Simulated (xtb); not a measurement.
**Molecular dynamics of MoS2F2**

System: MoS2F2, SMILES [F][Mo]([F])(=[S])=[S].
Method: GFN2-xTB (xtb 6.7.1).

The geometry was optimised with GFN2-xTB.

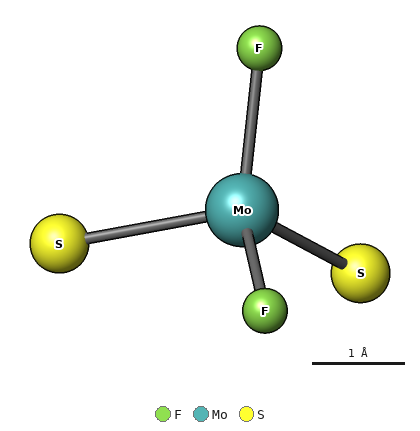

**Figure 1.** The starting structure (ball-and-stick view, seen at a tilt). Sticks mark near contacts.

**Input file (mol.xyz)**
```
5
F2MoS2
F     -0.92359900    -0.01207300     1.62998400
Mo     0.06336600    -0.09415000     0.15428800
F      1.59416400    -0.98424800     0.00329700
S     -1.22351100    -0.84381300    -1.38948400
S      0.48959000     1.93428400    -0.39808500
```

**File xcontrol**
```
$md
   temp=300
   time=0.2
   step=4
   dump=20
   hmass=1
   shake=0
   nvt=false
$end
```

Hardware: 1 thread of Intel Xeon @ 2.70GHz, 189 GiB of memory available, shared host.

Launched with:
```bash
xtb mol.xyz --gfn 2 -I xcontrol --md > mol.out
```

**Log**
```
* xtb version 6.7.1
   ID    Z sym.   atoms
    1    9 F      1, 3
    2   42 Mo     2
    3   16 S      4, 5

           -------------------------------------------------
          |                Calculation Setup                |
           -------------------------------------------------

          program call               : xtb mol.xyz --gfn 2 -I xcontrol --md
          coordinate file            : mol.xyz
          omp threads                :                     1

           -------------------------------------------------
          |                 G F N 2 - x T B                 |
           -------------------------------------------------

      * Hamiltonian:
        H0-scaling (s, p, d)           1.850000    2.230000    2.230000
        zeta-weighting                 0.500000
      * Dispersion:
        s8                             2.700000
        a1                             0.520000
        a2                             5.000000
        s9                             5.000000
      * Repulsion:
        kExp                           1.500000    1.000000
        rExp                           1.000000
      * Coulomb:
        alpha                          2.000000
        third order                    shell-resolved
        anisotropic                    true
        a3                             3.000000
        a5                             4.000000
        cn-shift                       1.200000
        cn-exp                         4.000000
        max-rad                        5.000000

          ...................................................
          :                      SETUP                      :
          :.................................................:
          :  # basis functions                  38          :
          :  # atomic orbitals                  35          :
          :  # shells                           13          :
          :  # electrons                        32          :
          :  max. iterations                   250          :
          :  Hamiltonian                  GFN2-xTB          :
          :  restarted?                      false          :
          :  GBSA solvation                  false          :
          :  PC potential                    false          :
          :  electronic temp.          300.0000000     K    :
          :  accuracy                    1.0000000          :
          :  -> integral cutoff          0.2500000E+02      :
          :  -> integral neglect         0.1000000E-07      :
          :  -> SCF convergence          0.1000000E-05 Eh   :
          :  -> wf. convergence          0.1000000E-03 e    :
          :  Broyden damping             0.4000000          :
          :  net charge                          0          :
          :  unpaired electrons                  0          :
          ...................................................

 iter      E             dE          RMSdq      gap      omega  full diag
   1    -17.6312605 -0.176313E+02  0.226E+01    1.45       0.0  T
   2    -16.6930142  0.938246E+00  0.395E+01    4.90       1.0  T
   3    -18.1042951 -0.141128E+01  0.788E+00    2.60       1.0  T
   4    -18.2228358 -0.118541E+00  0.451E+00    2.17       1.0  T
   5    -18.2369330 -0.140972E-01  0.258E+00    1.92       1.0  T
   6    -18.2393129 -0.237989E-02  0.168E+00    1.59       1.0  T
   7    -18.2443917 -0.507887E-02  0.292E-01    1.71       1.0  T
   8    -18.2445257 -0.133946E-03  0.212E-01    1.74       1.0  T
   9    -18.2445078  0.178522E-04  0.202E-01    1.73       1.0  T
  10    -18.2445521 -0.442959E-04  0.339E-02    1.74       1.3  T
  11    -18.2445534 -0.125825E-05  0.147E-02    1.74       3.0  T
  12    -18.2445534 -0.270077E-07  0.290E-03    1.74      15.4  T
  13    -18.2445534  0.200227E-08  0.430E-03    1.74      10.4  T
  14    -18.2445534 -0.170595E-07  0.110E-03    1.74      40.7  T
  15    -18.2445534 -0.921922E-09  0.327E-04    1.74     136.6  T
  16    -18.2445534 -0.307701E-10  0.276E-04    1.74     162.1  T

   *** convergence criteria satisfied after 16 iterations ***

         #    Occupation            Energy/Eh            Energy/eV
      -------------------------------------------------------------
         1        2.0000           -0.8920364             -24.2735
       ...           ...                  ...                  ...
        10        2.0000           -0.5633615             -15.3298
        11        2.0000           -0.4831524             -13.1472
        12        2.0000           -0.4681376             -12.7387
        13        2.0000           -0.4615805             -12.5602
        14        2.0000           -0.4534002             -12.3376
        15        2.0000           -0.4443483             -12.0913
        16        2.0000           -0.4278407             -11.6421 (HOMO)
        17                         -0.3638625              -9.9012 (LUMO)
        18                         -0.3441579              -9.3650
        19                         -0.3100245              -8.4362
        20                         -0.2930926              -7.9755
        21                         -0.2739816              -7.4554
       ...                                ...                  ...
        35                          0.6707600              18.2523
      -------------------------------------------------------------
                  HL-Gap            0.0639783 Eh            1.7409 eV
             Fermi-level           -0.3958516 Eh          -10.7717 eV

 SCC (total)                   0 d,  0 h,  0 min,  0.014 sec
 SCC setup                      ...        0 min,  0.000 sec (  1.213%)
 Dispersion                     ...        0 min,  0.000 sec (  0.229%)
 classical contributions        ...        0 min,  0.000 sec (  0.122%)
 integral evaluation            ...        0 min,  0.002 sec ( 14.539%)
 iterations                     ...        0 min,  0.008 sec ( 58.878%)
 molecular gradient             ...        0 min,  0.003 sec ( 23.899%)
 printout                       ...        0 min,  0.000 sec (  1.004%)

         :::::::::::::::::::::::::::::::::::::::::::::::::::::
         ::                     SUMMARY                     ::
         :::::::::::::::::::::::::::::::::::::::::::::::::::::
         :: total energy             -18.194635106180 Eh    ::
         :: gradient norm              0.000019764776 Eh/a0 ::
         :: HOMO-LUMO gap              1.740937160847 eV    ::
         ::.................................................::
         :: SCC energy               -18.244551953475 Eh    ::
         :: -> isotropic ES            0.070919679681 Eh    ::
         :: -> anisotropic ES         -0.002361850503 Eh    ::
         :: -> anisotropic XC          0.006977114134 Eh    ::
         :: -> dispersion             -0.005101230555 Eh    ::
         :: repulsion energy           0.049916847295 Eh    ::
         :: add. restraining           0.000000000000 Eh    ::
         :: total charge              -0.000000000000 e     ::
         :::::::::::::::::::::::::::::::::::::::::::::::::::::

           -------------------------------------------------
          |                Property Printout                |
           -------------------------------------------------

    * Orbital Energies and Occupations

         #    Occupation            Energy/Eh            Energy/eV
      -------------------------------------------------------------
         1        2.0000           -0.8920364             -24.2735
       ...           ...                  ...                  ...
         4        2.0000           -0.7565413             -20.5865
         5        2.0000           -0.5843418             -15.9007
         6        2.0000           -0.5783567             -15.7379
         7        2.0000           -0.5751759             -15.6513
         8        2.0000           -0.5747110             -15.6387
         9        2.0000           -0.5737130             -15.6115
        10        2.0000           -0.5633615             -15.3298
        11        2.0000           -0.4831524             -13.1472
        12        2.0000           -0.4681376             -12.7387
        13        2.0000           -0.4615805             -12.5602
        14        2.0000           -0.4534002             -12.3376
        15        2.0000           -0.4443483             -12.0913
        16        2.0000           -0.4278407             -11.6421 (HOMO)
        17                         -0.3638625              -9.9012 (LUMO)
        18                         -0.3441579              -9.3650
        19                         -0.3100245              -8.4362
        20                         -0.2930926              -7.9755
        21                         -0.2739816              -7.4554
        22                         -0.0400377              -1.0895
        23                         -0.0363775              -0.9899
        24                         -0.0355272              -0.9667
        25                         -0.0354971              -0.9659
        26                         -0.0305059              -0.8301
        27                         -0.0237744              -0.6469
       ...                                ...                  ...
        35                          0.6707600              18.2523
      -------------------------------------------------------------
                  HL-Gap            0.0639783 Eh            1.7409 eV
             Fermi-level           -0.3958516 Eh          -10.7717 eV

     #   Z          covCN         q      C6AA      α(0)
     1   9 F        0.736    -0.250    11.774     4.052
     2  42 Mo       3.311     0.849   351.269    45.093
     3   9 F        0.736    -0.250    11.774     4.052
     4  16 S        0.923    -0.174   146.439    20.468
     5  16 S        0.923    -0.174   146.438    20.468

 Mol. C6AA /au·bohr⁶  :       2393.297031
 Mol. C8AA /au·bohr⁸  :     154594.709635
 Mol. α(0) /au        :         94.134010

Wiberg/Mayer (AO) data.
largest (>0.10) Wiberg bond orders for each atom

 ---------------------------------------------------------------------------
     #   Z sym  total        # sym  WBO       # sym  WBO       # sym  WBO
 ---------------------------------------------------------------------------
     1   9 F    1.319 --     2 Mo   1.120
     2  42 Mo   6.880 --     4 S    2.320     5 S    2.320     3 F    1.120
                             1 F    1.120
     3   9 F    1.319 --     2 Mo   1.120
     4  16 S    2.657 --     2 Mo   2.320     5 S    0.170
     5  16 S    2.657 --     2 Mo   2.320     4 S    0.170
 ---------------------------------------------------------------------------

Topologies differ in total number of bonds
Writing topology from bond orders to xtbtopo.mol

molecular dipole:
                 x           y           z       tot (Debye)
 q only:        0.026      -0.039       0.063
   full:        0.437      -0.650       1.065       3.361
molecular quadrupole (traceless):
                xx          xy          yy          xz          yz          zz
 q only:       -0.496       0.215       0.243       0.651      -0.411       0.254
  q+dip:       -0.369      -0.911      -0.651       0.371      -1.176       1.020
   full:       -0.043      -1.239      -0.955      -0.076      -1.058       0.999

           -------------------------------------------------
          | TOTAL ENERGY              -18.194635106180 Eh   |
          | GRADIENT NORM               0.000019764776 Eh/α |
          | HOMO-LUMO GAP               1.740937160847 eV   |
           -------------------------------------------------
           -------------------------------------------------
          |               Molecular Dynamics                |
           -------------------------------------------------
 trajectories on xtb.trj or xtb.trj.<n>

 MD time /ps        :    0.20
 dt /fs             :    4.00
 SCC accuracy       :    2.00
 temperature /K     :  300.00
 max steps          :    50
 block length (av.) :  1250
 dumpstep(trj) /fs  :   20.00     5
 dumpstep(coords)/fs: 1000.00   250
 H atoms mass (amu) :     1
 # deg. of freedom  :    15
 SHAKE off
         time (ps)    <Epot>      Ekin   <T>   T     Etot       error
      0    0.00      0.00000   0.0143    0.    0.   -18.18038    0.0000
 average properties
 Epot               :  -17.831251504847316
 Epot (accurate SCC):  -18.186803624663725
 Ekin               :   6.4365337428772436E-003
 Etot               :  -17.824814971104438
 T                  :   270.99980240819360
 normal exit of md()

------------------------------------------------------------------------
------------------------------------------------------------------------
 total:
 *  cpu-time:     0 d,  0 h,  0 min,  0.551 sec
 * ratio c/w:     0.958 speedup
 SCF:
 *  cpu-time:     0 d,  0 h,  0 min,  0.014 sec
 * ratio c/w:     1.000 speedup
 MD:
 *  cpu-time:     0 d,  0 h,  0 min,  0.520 sec
 * ratio c/w:     0.956 speedup
```

**Standard error**
```
normal termination of xtb
```

**Trajectory as extended XYZ (Å, eV, eV/Å), 10 frames, from step=0 to step=9**
```
5
Properties=species:S:1:pos:R:3 step=0 time_fs=0.0 energy=-495.10124
F    -0.9236   -0.0121    1.6300
Mo    0.0634   -0.0941    0.1543
F     1.5942   -0.9842    0.0033
S    -1.2235   -0.8438   -1.3895
S     0.4896    1.9343   -0.3981
5
Properties=species:S:1:pos:R:3 step=1 time_fs=20.0 energy=-494.93278
F    -1.0403   -0.1212    1.5315
Mo    0.0938   -0.1251    0.1730
F     1.6871   -0.8851    0.0739
S    -1.3115   -0.7716   -1.3296
S     0.5277    1.9648   -0.4703
5
Properties=species:S:1:pos:R:3 step=2 time_fs=40.0 energy=-494.81606
F    -1.1219   -0.1914    1.4901
Mo    0.1144   -0.1071    0.1638
F     1.7561   -0.8182    0.1171
S    -1.3608   -0.7186   -1.2903
S     0.5229    1.8601   -0.4830
5
Properties=species:S:1:pos:R:3 step=3 time_fs=60.0 energy=-494.85183
F    -1.0782   -0.1903    1.4924
Mo    0.1054   -0.1181    0.1656
F     1.7460   -0.7950    0.1369
S    -1.3564   -0.7053   -1.2988
S     0.5256    1.8652   -0.4929
5
Properties=species:S:1:pos:R:3 step=4 time_fs=80.0 energy=-494.92702
F    -0.9690   -0.1262    1.5792
Mo    0.0795   -0.1365    0.1688
F     1.6888   -0.8401    0.1246
S    -1.3118   -0.7405   -1.3592
S     0.5278    1.9441   -0.4864
5
Properties=species:S:1:pos:R:3 step=5 time_fs=100.0 energy=-495.05386
F    -0.8670   -0.0322    1.7209
Mo    0.0549   -0.0958    0.1483
F     1.6343   -0.9551    0.0749
S    -1.2316   -0.8054   -1.4239
S     0.4929    1.8997   -0.4147
5
Properties=species:S:1:pos:R:3 step=6 time_fs=120.0 energy=-494.99816
F    -0.7409    0.0550    1.7638
Mo    0.0272   -0.0766    0.1461
F     1.5296   -1.0699    0.0082
S    -1.1390   -0.8766   -1.4635
S     0.4707    1.9298   -0.3544
5
Properties=species:S:1:pos:R:3 step=7 time_fs=140.0 energy=-494.79267
F    -0.6547    0.1067    1.7433
Mo    0.0136   -0.0874    0.1603
F     1.4102   -1.1389   -0.0482
S    -1.0794   -0.9365   -1.4856
S     0.4713    2.0324   -0.3291
5
Properties=species:S:1:pos:R:3 step=8 time_fs=160.0 energy=-494.82993
F    -0.6873    0.1217    1.7854
Mo    0.0270   -0.0578    0.1466
F     1.4018   -1.1847   -0.0729
S    -1.0768   -0.9594   -1.4840
S     0.4529    1.9848   -0.3002
5
Properties=species:S:1:pos:R:3 step=9 time_fs=180.0 energy=-494.93180
F    -0.7714    0.0808    1.7587
Mo    0.0444   -0.0588    0.1366
F     1.4711   -1.1519   -0.0435
S    -1.1242   -0.9254   -1.4420
S     0.4571    1.9587   -0.3138
```

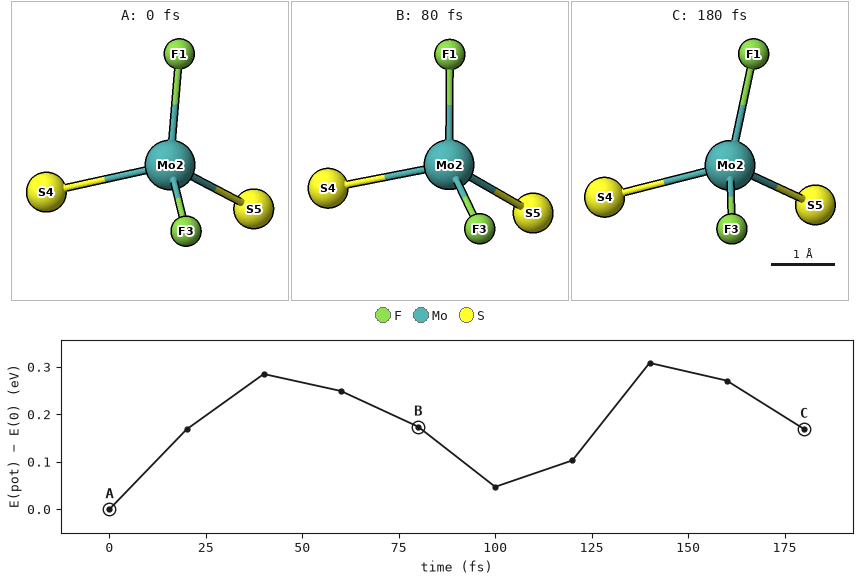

**Figure 2.** Frames of the molecular dynamics (ball-and-stick, seen at a tilt) above the curves, on which the letters mark them. The trajectory kept here has 10 frames over 180 fs. The potential energy ends 0.169 eV above its first value. After an unweighted best fit of the last frame on the first, the root-mean-square displacement is 0.15 Å.

**Key numbers**

```tsv
quantity	value
outcome	finished
trajectory	10 frames kept, 180 fs
electrons treated	32
potential energy (first step)	−18.194635 hartree
dispersion energy (first step)	−0.005101 hartree
basis functions (first step)	38
wall time	0.61 s
peak memory	0.072 GiB
```

Settings chosen away from the usual ones: method = gfn2-xtb; task = md; geo = {"prev": "A"}; x = {"md_temperature": 300, "md_time": 0.2, "time_step": 4, "md_dump": 20, "hydrogen_mass": 1, "shake": 0, "nvt": "false"}. These settings are looser than, or depart from, a standard set-up, so the numbers are not reference values for this system. So short a trajectory is not equilibrated.
